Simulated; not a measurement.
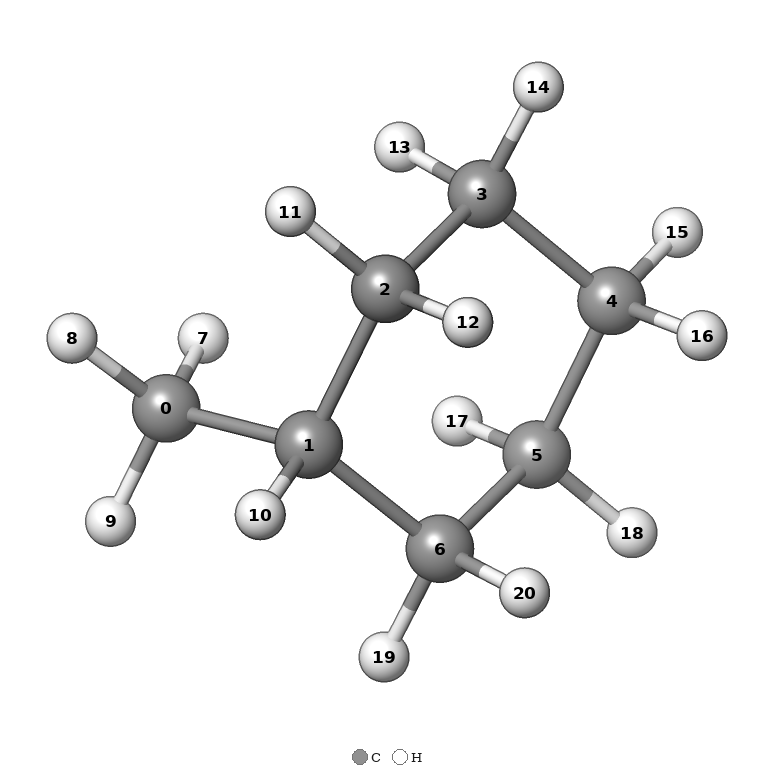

The picture shows the input geometry. Atoms are numbered from 0, in the order of the input.

Input:

```yaml
crystal:
  periodic: [false, false, false]
  atoms:
    - {symbol: C, position_ang: [1.400473, -0.218756, -1.480618]}
    - {symbol: C, position_ang: [1.202430, -0.159415, 0.028883]}
    - {symbol: C, position_ang: [0.311262, -1.293656, 0.539871]}
    - {symbol: C, position_ang: [-1.152561, -1.110975, 0.158425]}
    - {symbol: C, position_ang: [-1.679581, 0.237358, 0.630420]}
    - {symbol: C, position_ang: [-0.821056, 1.379417, 0.103959]}
    - {symbol: C, position_ang: [0.641740, 1.189203, 0.485647]}
    - {symbol: H, position_ang: [0.461922, -0.106196, -2.027841]}
    - {symbol: H, position_ang: [1.839521, -1.174816, -1.778030]}
    - {symbol: H, position_ang: [2.071880, 0.576062, -1.816396]}
    - {symbol: H, position_ang: [2.190463, -0.280882, 0.488741]}
    - {symbol: H, position_ang: [0.683831, -2.254551, 0.169825]}
    - {symbol: H, position_ang: [0.385235, -1.331484, 1.633724]}
    - {symbol: H, position_ang: [-1.267670, -1.184869, -0.929159]}
    - {symbol: H, position_ang: [-1.750721, -1.922461, 0.583652]}
    - {symbol: H, position_ang: [-2.721260, 0.369283, 0.322725]}
    - {symbol: H, position_ang: [-1.672809, 0.260466, 1.727957]}
    - {symbol: H, position_ang: [-0.918994, 1.434008, -0.986444]}
    - {symbol: H, position_ang: [-1.183812, 2.336572, 0.490463]}
    - {symbol: H, position_ang: [1.250500, 2.002473, 0.076914]}
    - {symbol: H, position_ang: [0.729206, 1.253229, 1.577283]}
basis:
  gaussian: {orbitals: "6-31G*"}
hamiltonian: {xc: {name: PBE}, dispersion: d3bj}
md: {timestep: 0.5 fs, n_steps: 50, ensemble: nvt_nose_hoover, temperature: 700, initial_velocities: maxwell_boltzmann, seed: 339}
```

It was started with:

```sh
dft run in.yaml --threads 2 --pin off --events-out ev --progress --plain --max-ram 32768MiB --backend cpu
```

Result (its end):

```
mean field -7476.29995691 eV, -274.7489557985 hartree, gradient 1.3e-5 eV, S^2 0.000000; 1 other end points of the search recorded, 0 dependent functions left out
the calculation of the forces begins
reference -7476.29998363 eV, -274.7489567802 hartree; 28, 28 occupied and 105, 105 virtual orbitals, 1785 factors
md step    50: t =    25.00 fs  T =   286.6 K  F+E_penalty+E_count = -7476.83953340 eV  E_kin = 0.703865 eV  conserved = -7476.15877403 eV  (50 SCF iters)
Total energy: -7476.83956011 eV, -274.7687858502 hartree
Atom 0 at     1.441823    -0.201236    -1.455242 Å, force    -0.147248     2.274130     1.249964 eV/Å
Atom 1 at     1.187689    -0.142711     0.101569 Å, force    -0.714196    -0.583585    -1.072062 eV/Å
Atom 2 at     0.333536    -1.394917     0.470511 Å, force    -1.070107    -0.288581     0.378076 eV/Å
Atom 3 at    -1.235832    -1.134400     0.171743 Å, force     1.782768     0.604565     0.195127 eV/Å
Atom 4 at    -1.623193     0.227978     0.742756 Å, force     2.006495     0.510729    -0.948878 eV/Å
Atom 5 at    -0.817949     1.385101    -0.027936 Å, force    -1.434210     0.114217     0.256148 eV/Å
Atom 6 at     0.594585     1.269774     0.465808 Å, force    -0.525286    -1.717300     2.603731 eV/Å
Atom 7 at     0.605560     0.390693    -1.881791 Å, force     0.435242    -0.415052    -0.607660 eV/Å
Atom 8 at     1.538491    -1.151599    -1.933714 Å, force    -0.206289    -1.197516    -0.129166 eV/Å
Atom 9 at     2.386628     0.331769    -1.640362 Å, force    -0.002304     0.250358    -0.304161 eV/Å
Atom 10 at     2.152500    -0.094042     0.571709 Å, force     0.912478    -0.768545     0.651060 eV/Å
Atom 11 at     0.658644    -2.310872    -0.145630 Å, force    -0.155562     1.025410     0.936598 eV/Å
Atom 12 at     0.418869    -1.636133     1.594354 Å, force    -0.070350     0.165890    -1.264817 eV/Å
Atom 13 at    -1.490996    -1.161131    -0.881364 Å, force     0.309642     0.077413    -0.910989 eV/Å
Atom 14 at    -1.828262    -1.930641     0.566719 Å, force    -0.540423    -0.934664     0.890876 eV/Å
Atom 15 at    -2.672696     0.404906     0.724482 Å, force    -1.318775     0.182112     0.061919 eV/Å
Atom 16 at    -1.225205     0.226112     1.771799 Å, force    -0.455375     0.315136     0.284447 eV/Å
Atom 17 at    -0.826734     1.250315    -1.156330 Å, force    -0.401747     0.037878     0.946292 eV/Å
Atom 18 at    -1.292567     2.396257     0.184614 Å, force     0.471651    -0.798188    -0.144430 eV/Å
Atom 19 at     1.304794     1.932692     0.090711 Å, force     1.245507     1.876863    -1.188036 eV/Å
Atom 20 at     0.630989     1.490398     1.636973 Å, force    -0.121910    -0.731269    -1.884039 eV/Å
Dipole moment:     0.006768     0.008887    -0.005416 e Å
```

Self-consistency was reached.

Time and hardware: the run behind this (21 atoms in its input) took 3.2 min of wall time on 2 threads of AMD EPYC 7R13. The host was shared with other jobs. The program was a development build.
